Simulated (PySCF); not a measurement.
# La(CH3)3: how settings move a single point

Which settings matter for La(CH3)3? Each run alters one on purpose. It is a constructed species; whether it can be made isn't addressed.

Method: r2SCAN, La lcecp-1-SVP with ECP46, C def2-SVP, H def2-SVP; scalar-relativistic core potentials, no spin–orbit coupling; program: PySCF 2.14.0.

2 further runs of the same task are left out: 2 for a known fault of the program.

## 1. Starting geometry

13 atoms, charge 0, spin multiplicity 1.

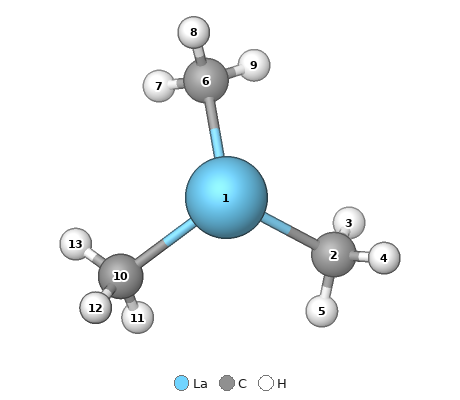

The geometry (lanthanum blue, carbon grey, hydrogen white); atoms are numbered from 1 in the order of the file.

Geometry (Å):

```
La    0.00000    0.00000    0.99643
C     2.27523    0.00110   -0.01885
H     2.34420    0.76982   -0.81512
H     3.10297    0.21337    0.68851
H     2.51395   -0.96936   -0.49906
C    -1.13856    1.96986   -0.01885
H    -1.83879    1.64522   -0.81512
H    -1.73627    2.58056    0.68851
H    -0.41748    2.66183   -0.49906
C    -1.13666   -1.97095   -0.01885
H    -0.50541   -2.41504   -0.81512
H    -1.36670   -2.79394    0.68851
H    -2.09647   -1.69247   -0.49906
```

Formal oxidation states: La +3. The 4f shell is empty and lies in the core potential. An earlier session relaxed this geometry at r2SCAN, La lcecp-1-SVP with ECP46, C def2-SVP, H def2-SVP (singlet, point group C3).

The sound run used a (50, 194) grid (finer on f atoms), a threshold of 1e-8 and at most 55 cycles, and ended at -151.111439 Eh.

## 2. Try 1

File run.py (the lines that set the calculation):

```python
mol = gto.M(atom='''
La     0.00000     0.00000     0.99643
C      2.27523     0.00110    -0.01885
H      2.34420     0.76982    -0.81512
H      3.10297     0.21337     0.68851
H      2.51395    -0.96936    -0.49906
C     -1.13856     1.96986    -0.01885
H     -1.83879     1.64522    -0.81512
H     -1.73627     2.58056     0.68851
H     -0.41748     2.66183    -0.49906
C     -1.13666    -1.97095    -0.01885
H     -0.50541    -2.41504    -0.81512
H     -1.36670    -2.79394     0.68851
H     -2.09647    -1.69247    -0.49906''',
    basis={'La': 'lcecp-1-SVP', 'C': 'def2-SVP', 'H': 'def2-SVP'},
    ecp={'La': 'lcecp-1-SVP'},
    charge=0, spin=0)
mf = dft.RKS(mol, xc='R2SCAN')
mf.grids.atom_grid = (50, 194)  # f atoms: unpruned, at least (60, 302)
mf = mf.density_fit()  # fitting sets: La AutoAux, C def2-universal-JKFIT, H def2-universal-JKFIT
mf.conv_tol = 0.001; mf.max_cycle = 55
mf.kernel(dm0)  # dm0: free metal ions and neutral atoms
```

Started as:

```bash
$ OMP_NUM_THREADS=2 python run.py
```

The program printed:

```text
init E= -152.945877355548
  HOMO = -0.251752509332045  LUMO = -0.115085605687607  gap/eV = 3.71890
cycle= 1 E= -151.092672247742  delta_E= 1.85  |g|= 0.268  |ddm|= 3.43
  HOMO = -0.149746964036289  LUMO = -0.0474944752315878  gap/eV = 2.78243
cycle= 2 E= -151.089661257472  delta_E= 0.00301  |g|= 0.275  |ddm|= 0.758
  HOMO = -0.188669367895307  LUMO = -0.0611321088379881  gap/eV = 3.47047
cycle= 3 E= -151.109580512886  delta_E= -0.0199  |g|= 0.0775  |ddm|= 0.412
  HOMO = -0.185864639929275  LUMO = -0.0667651164465966  gap/eV = 3.24086
cycle= 4 E= -151.110995218737  delta_E= -0.00141  |g|= 0.0337  |ddm|= 0.161
  HOMO = -0.185733986379386  LUMO = -0.0634916007357411  gap/eV = 3.32638
cycle= 5 E= -151.111436325766  delta_E= -0.000441  |g|= 0.00261  |ddm|= 0.0698
  HOMO = -0.186056915939464  LUMO = -0.0642200900794947  gap/eV = 3.31535
Extra cycle  E= -151.111435482985  delta_E= 8.43e-07  |g|= 0.00304  |ddm|= 0.0132
converged SCF energy = -151.111435482985
```

It took 13 s on 2 threads of Intel Xeon Platinum 8259CL at 2.50GHz (Skylake/Cascade Lake), shared host.

Changed: the SCF threshold (0.001). It converges in 5 cycles, at the sound run's energy within 0.001 eV, with a largest force component of 0.02 eV/Å. The result survives the change.

## 3. Try 2

Edit run.py (the lines that set the calculation) of step 2 so:

```diff
@@ -18,5 +18,5 @@
 mf = dft.RKS(mol, xc='R2SCAN')
-mf.grids.atom_grid = (50, 194)  # f atoms: unpruned, at least (60, 302)
+mf.grids.atom_grid = (10, 14)  # f atoms: unpruned
 mf = mf.density_fit()  # fitting sets: La AutoAux, C def2-universal-JKFIT, H def2-universal-JKFIT
-mf.conv_tol = 0.001; mf.max_cycle = 55
+mf.conv_tol = 1e-08; mf.max_cycle = 55
 mf.kernel(dm0)  # dm0: free metal ions and neutral atoms
```

Started as:

```bash
$ OMP_NUM_THREADS=2 python run.py
```

The program printed:

```text
init E= -152.806229171398
  HOMO = -0.276158039826914  LUMO = -0.247149200733336  gap/eV = 0.78937
cycle= 1 E= -150.994015710437  delta_E= 1.81  |g|= 0.851  |ddm|= 4.28
  HOMO = -0.112025795055466  LUMO = -0.0952452375889974  gap/eV = 0.45662
cycle= 2 E= -147.715613542242  delta_E= 3.28  |g|= 2.74  |ddm|= 7.51
  HOMO = -0.181206319744042  LUMO = -0.152723042090095  gap/eV = 0.77507
cycle= 3 E= -151.135201061602  delta_E= -3.42  |g|= 0.796  |ddm|= 6.97
  HOMO = -0.173444277030256  LUMO = -0.160259624705008  gap/eV = 0.35877
cycle= 4 E= -151.069687819987  delta_E= 0.0655  |g|= 0.744  |ddm|= 1.73
  HOMO = -0.17521186596781  LUMO = -0.148383429040589  gap/eV = 0.73004
cycle= 5 E= -150.971426547096  delta_E= 0.0983  |g|= 0.83  |ddm|= 2.51
  HOMO = -0.186813059406774  LUMO = -0.15612863139031  gap/eV = 0.83497
cycle= 6 E= -151.117500372699  delta_E= -0.146  |g|= 0.655  |ddm|= 2.72
  HOMO = -0.196427058002873  LUMO = -0.188652038000705  gap/eV = 0.21157
cycle= 7 E= -151.244013256258  delta_E= -0.127  |g|= 0.507  |ddm|=  2.6
  HOMO = -0.194891074183886  LUMO = -0.18812098372326  gap/eV = 0.18422
cycle= 8 E= -151.171136420536  delta_E= 0.0729  |g|= 0.537  |ddm|= 2.56
  HOMO = -0.197414452221986  LUMO = -0.182449840816059  gap/eV = 0.40721
cycle= 9 E= -151.168299985226  delta_E= 0.00284  |g|= 0.636  |ddm|= 2.57
  HOMO = -0.195564561852909  LUMO = -0.18962760982281  gap/eV = 0.16155
cycle= 10 E= -151.165540682212  delta_E= 0.00276  |g|= 0.547  |ddm|= 2.57
  HOMO = -0.195702169456521  LUMO = -0.191947774383532  gap/eV = 0.10216
...
cycle= 26 E= -151.386060839215  delta_E= -5.8e-07  |g|= 0.000244  |ddm|= 0.00172
  HOMO = -0.193848885921499  LUMO = -0.106316910122693  gap/eV = 2.38187
cycle= 27 E= -151.386060890139  delta_E= -5.09e-08  |g|= 6.26e-05  |ddm|= 0.000725
  HOMO = -0.193854625718521  LUMO = -0.106312204129043  gap/eV = 2.38215
cycle= 28 E= -151.386060892371  delta_E= -2.23e-09  |g|= 0.000106  |ddm|= 0.000331
  HOMO = -0.193859946453613  LUMO = -0.10631006022847  gap/eV = 2.38235
cycle= 29 E= -151.386060890145  delta_E= 2.23e-09  |g|= 0.000129  |ddm|= 0.000116
  HOMO = -0.193860700855333  LUMO = -0.106309825424468  gap/eV = 2.38238
cycle= 30 E= -151.386060895104  delta_E= -4.96e-09  |g|= 7.68e-05  |ddm|= 0.000103
  HOMO = -0.206307856682044  LUMO = -0.193864274512783  gap/eV = 0.33861
Extra cycle  E= -151.274737984575  delta_E= 0.111  |g|= 0.443  |ddm|= 2.57
SCF not converged.
  HOMO = -0.166559116569128  LUMO = -0.0406830127023978  gap/eV = 3.42526
macro= 0  E= -151.322146253145  delta_E= -0.0474083  |g|= 0.104517  3 KF 20 JK
macro= 1  E= -151.347898104058  delta_E= -0.0257519  |g|= 0.0465187  3 KF 10 JK
macro= 2  E= -151.349609846946  delta_E= -0.00171174  |g|= 0.0267655  1 KF 5 JK
macro= 3  E= -151.384597577177  delta_E= -0.0349877  |g|= 0.149607  3 KF 15 JK
macro= 4  E= -151.395047392285  delta_E= -0.0104498  |g|= 0.067791  2 KF 8 JK
macro= 5  E= -151.397335048624  delta_E= -0.00228766  |g|= 7.23616e-05  4 KF 15 JK
macro= 6  E= -151.397335048656  delta_E= -3.12639e-11  |g|= 2.20295e-05  1 KF 2 JK
macro X = 7  E=-151.397335048656  |g|= 2.20295e-05  total 18 KF 83 JK
converged SCF energy = -151.397335048656
```

Run time: 76 s. Hardware: 2 threads of Intel Xeon Platinum 8259CL at 2.50GHz (Skylake/Cascade Lake), shared host.

Changed: the integration grid, to (10, 14). It converges in 143 cycles, but only after the driver's rescue (smearing, level shift, second-order steps), -7.780 eV from the sound run, with a largest force component of 18.38 eV/Å. The setting is unsound, so these numbers aren't the compound's.

## 4. Try 3

Edit run.py (the lines that set the calculation) of step 3 so:

```diff
@@ -18,5 +18,5 @@
 mf = dft.RKS(mol, xc='R2SCAN')
-mf.grids.atom_grid = (10, 14)  # f atoms: unpruned
+mf.grids.atom_grid = (50, 194)  # f atoms: unpruned, at least (60, 302)
 mf = mf.density_fit()  # fitting sets: La AutoAux, C def2-universal-JKFIT, H def2-universal-JKFIT
 mf.conv_tol = 1e-08; mf.max_cycle = 55
-mf.kernel(dm0)  # dm0: free metal ions and neutral atoms
+mf.kernel(dm0)  # dm0: smeared density
```

Started as:

```bash
$ OMP_NUM_THREADS=2 python run.py
```

The program printed:

```text
init E= -151.030069589636
  HOMO = -0.204006424803384  LUMO = -0.07585022973295  gap/eV = 3.48731
cycle= 1 E= -151.106328398459  delta_E= -0.0763  |g|= 0.12  |ddm|= 0.382
  HOMO = -0.171486682672878  LUMO = -0.0708134209385207  gap/eV = 2.73946
cycle= 2 E= -151.094690348932  delta_E= 0.0116  |g|= 0.227  |ddm|= 0.544
  HOMO = -0.185141798781169  LUMO = -0.0642326295092595  gap/eV = 3.29011
cycle= 3 E= -151.111424498412  delta_E= -0.0167  |g|= 0.00689  |ddm|= 0.329
  HOMO = -0.185999281378374  LUMO = -0.0641434151512925  gap/eV = 3.31587
cycle= 4 E= -151.111435780755  delta_E= -1.13e-05  |g|= 0.00318  |ddm|= 0.0145
  HOMO = -0.185929190516317  LUMO = -0.0638671628935192  gap/eV = 3.32148
cycle= 5 E= -151.111439202975  delta_E= -3.42e-06  |g|= 0.000377  |ddm|= 0.0057
  HOMO = -0.185966325625219  LUMO = -0.063890965838322  gap/eV = 3.32184
cycle= 6 E= -151.111439247164  delta_E= -4.42e-08  |g|= 0.000142  |ddm|= 0.000874
  HOMO = -0.185964340860267  LUMO = -0.0638805829433799  gap/eV = 3.32207
cycle= 7 E= -151.111439251576  delta_E= -4.41e-09  |g|= 8.38e-05  |ddm|= 0.000294
  HOMO = -0.185963628325161  LUMO = -0.063876573652351  gap/eV = 3.32216
Extra cycle  E= -151.1114392459  delta_E= 5.68e-09  |g|= 0.000159  |ddm|= 0.000308
converged SCF energy = -151.1114392459
```

It took 14 s on 2 threads of Intel Xeon Platinum 8259CL at 2.50GHz (Skylake/Cascade Lake), shared host.

Changed: the starting guess (smeared density). It converges in 7 cycles, at the sound run's energy within 0.001 eV, with a largest force component of 0.02 eV/Å. The result survives the change.

## 5. Try 4

File run.py (the lines that set the calculation):

```python
mol = gto.M(atom='''
La     0.00000     0.00000     1.11600
C      2.54826     0.00123    -0.02112
H      2.62550     0.86220    -0.91293
H      3.47533     0.23898     0.77114
H      2.81563    -1.08569    -0.55895
C     -1.27519     2.20624    -0.02112
H     -2.05944     1.84265    -0.91293
H     -1.94462     2.89023     0.77114
H     -0.46758     2.98125    -0.55895
C     -1.27306    -2.20747    -0.02112
H     -0.56606    -2.70485    -0.91293
H     -1.53070    -3.12921     0.77114
H     -2.34804    -1.89556    -0.55895''',
    basis={'La': 'lcecp-1-SVP', 'C': 'def2-SVP', 'H': 'def2-SVP'},
    ecp={'La': 'lcecp-1-SVP'},
    charge=0, spin=0)
mf = dft.RKS(mol, xc='R2SCAN')
mf.grids.atom_grid = (50, 194)  # f atoms: unpruned, at least (60, 302)
mf = mf.density_fit()  # fitting sets: La AutoAux, C def2-universal-JKFIT, H def2-universal-JKFIT
mf.conv_tol = 1e-08; mf.max_cycle = 55
mf.kernel(dm0)  # dm0: free metal ions and neutral atoms
```

Started as:

```bash
$ OMP_NUM_THREADS=2 python run.py
```

The program printed:

```text
init E= -152.327099971769
  HOMO = -0.226646040892699  LUMO = -0.125492182348419  gap/eV = 2.75254
cycle= 1 E= -150.987956846231  delta_E= 1.34  |g|= 0.275  |ddm|= 3.25
  HOMO = -0.1894724051754  LUMO = -0.0788387088675186  gap/eV = 3.01050
cycle= 2 E= -150.983541803913  delta_E= 0.00442  |g|= 0.244  |ddm|= 0.578
  HOMO = -0.182907333515063  LUMO = -0.0960186270128034  gap/eV = 2.36436
cycle= 3 E= -150.99432665917  delta_E= -0.0108  |g|= 0.164  |ddm|= 0.559
  HOMO = -0.191596556461314  LUMO = -0.090302862783183  gap/eV = 2.75634
cycle= 4 E= -151.00399333459  delta_E= -0.00967  |g|= 0.0193  |ddm|= 0.26
  HOMO = -0.190548570319649  LUMO = -0.090209540564075  gap/eV = 2.73036
cycle= 5 E= -151.004108889982  delta_E= -0.000116  |g|= 0.00421  |ddm|= 0.033
  HOMO = -0.190919606044694  LUMO = -0.0906005669709948  gap/eV = 2.72982
cycle= 6 E= -151.004115099224  delta_E= -6.21e-06  |g|= 0.000503  |ddm|= 0.00794
  HOMO = -0.190879791671823  LUMO = -0.0905176221177015  gap/eV = 2.73099
cycle= 7 E= -151.004115211582  delta_E= -1.12e-07  |g|= 0.000159  |ddm|= 0.0014
  HOMO = -0.190901026565981  LUMO = -0.090548114055963  gap/eV = 2.73074
cycle= 8 E= -151.004115221162  delta_E= -9.58e-09  |g|= 4.35e-05  |ddm|= 0.000385
  HOMO = -0.190898289652929  LUMO = -0.0905336003110726  gap/eV = 2.73106
Extra cycle  E= -151.004115219549  delta_E= 1.61e-09  |g|= 7.47e-05  |ddm|= 0.000255
converged SCF energy = -151.004115219549
```

It took 14 s on 2 threads of Intel Xeon Platinum 8259CL at 2.50GHz (Skylake/Cascade Lake), shared host.

Changed: the scale of all coordinates (1.12). It converges in 8 cycles, +2.920 eV from the sound run, with a largest force component of 2.65 eV/Å. The setting is unsound, so these numbers aren't the compound's.

## 6. Try 5

File run.py (the lines that set the calculation):

```python
mol = gto.M(atom='''
La     0.00000     0.00000     0.99643
C      2.27523     0.00110    -0.01885
H      2.34420     0.76982    -0.81512
H      3.10297     0.21337     0.68851
H      2.51395    -0.96936    -0.49906
C     -1.13856     1.96986    -0.01885
H     -1.83879     1.64522    -0.81512
H     -1.73627     2.58056     0.68851
H     -0.41748     2.66183    -0.49906
C     -1.13666    -1.97095    -0.01885
H     -0.50541    -2.41504    -0.81512
H     -1.36670    -2.79394     0.68851
H     -2.09647    -1.69247    -0.49906''',
    basis={'La': 'lcecp-1-SVP', 'C': 'def2-SVP', 'H': 'def2-SVP'},
    ecp={'La': 'lcecp-1-SVP'},
    charge=0, spin=0)
mf = dft.RKS(mol, xc='R2SCAN')
mf.grids.atom_grid = (50, 194)  # f atoms: unpruned, at least (60, 302)
mf = mf.density_fit()  # fitting sets: La AutoAux, C def2-universal-JKFIT, H def2-universal-JKFIT
mf.conv_tol = 1e-08; mf.max_cycle = 97
mf.kernel(dm0)  # dm0: core Hamiltonian
```

Started as:

```bash
$ OMP_NUM_THREADS=2 python run.py
```

The program printed:

```text
init E= -127.731632841254
  HOMO = 0.203575971238195  LUMO = 0.219000790131226  gap/eV = 0.41973
cycle= 1 E= -127.442566363024  delta_E= 0.289  |g|= 5.43  |ddm|= 44.7
  HOMO = -1.71596979537764  LUMO = -1.39134833923652  gap/eV = 8.83340
cycle= 2 E= -136.796370239454  delta_E= -9.35  |g|= 6.57  |ddm|= 43.9
  HOMO = -0.825113643863432  LUMO = -0.566585461348621  gap/eV = 7.03491
cycle= 3 E= -150.033157124113  delta_E= -13.2  |g|= 1.74  |ddm|= 7.48
  HOMO = -0.298087361212209  LUMO = -0.106667088444964  gap/eV = 5.20881
cycle= 4 E= -151.025234147541  delta_E= -0.992  |g|= 0.501  |ddm|= 1.97
  HOMO = -0.190376495738876  LUMO = -0.0667950366362184  gap/eV = 3.36282
cycle= 5 E= -151.105133012639  delta_E= -0.0799  |g|= 0.136  |ddm|= 0.94
  HOMO = -0.188222754898024  LUMO = -0.0600338233813993  gap/eV = 3.48820
cycle= 6 E= -151.110145810545  delta_E= -0.00501  |g|= 0.0633  |ddm|= 0.303
  HOMO = -0.186301775976755  LUMO = -0.0636442099753793  gap/eV = 3.33768
cycle= 7 E= -151.111409861247  delta_E= -0.00126  |g|= 0.00955  |ddm|= 0.102
  HOMO = -0.185824868179351  LUMO = -0.0633358582622883  gap/eV = 3.33310
cycle= 8 E= -151.111433396313  delta_E= -2.35e-05  |g|= 0.0038  |ddm|= 0.0191
  HOMO = -0.185985455200686  LUMO = -0.0639187226364974  gap/eV = 3.32160
cycle= 9 E= -151.111438890317  delta_E= -5.49e-06  |g|= 0.00104  |ddm|= 0.00922
  HOMO = -0.185961391121661  LUMO = -0.0638852753101489  gap/eV = 3.32186
cycle= 10 E= -151.111439163597  delta_E= -2.73e-07  |g|= 0.000527  |ddm|= 0.00201
  HOMO = -0.185955761435504  LUMO = -0.0638635414787565  gap/eV = 3.32230
cycle= 11 E= -151.111439252238  delta_E= -8.86e-08  |g|= 6.49e-05  |ddm|= 0.000847
  HOMO = -0.18596394295851  LUMO = -0.0638771925673005  gap/eV = 3.32215
cycle= 12 E= -151.111439253733  delta_E= -1.5e-09  |g|= 8.8e-06  |ddm|= 0.000139
  HOMO = -0.185963859615497  LUMO = -0.0638766033303853  gap/eV = 3.32216
Extra cycle  E= -151.111439253743  delta_E= -1.03e-11  |g|= 6.69e-06  |ddm|= 2.74e-05
converged SCF energy = -151.111439253743
```

It took 18 s on 2 threads of Intel Xeon Platinum 8259CL at 2.50GHz (Skylake/Cascade Lake), shared host.

Changed: the starting guess (bare core Hamiltonian); the cycle limit is 97. It converges in 12 cycles, at the sound run's energy within 0.001 eV, with a largest force component of 0.02 eV/Å. The result survives the change.

## 7. Side by side

| run | changed | ending | energy change (eV) | cycles | time | usable |
| --- | --- | --- | --- | --- | --- | --- |
| 1 | the SCF threshold | converged | 0.000 | 5 | 13 s | yes |
| 2 | the integration grid | converged | -7.780 | 143 | 76 s | no |
| 3 | the starting guess | converged | 0.000 | 7 | 14 s | yes |
| 4 | the scale of all coordinates | converged | +2.920 | 8 | 14 s | no |
| 5 | the starting guess | converged | 0.000 | 12 | 18 s | yes |

3 of 5 altered runs give a usable result. 2 ended normally with numbers unfit to quote.
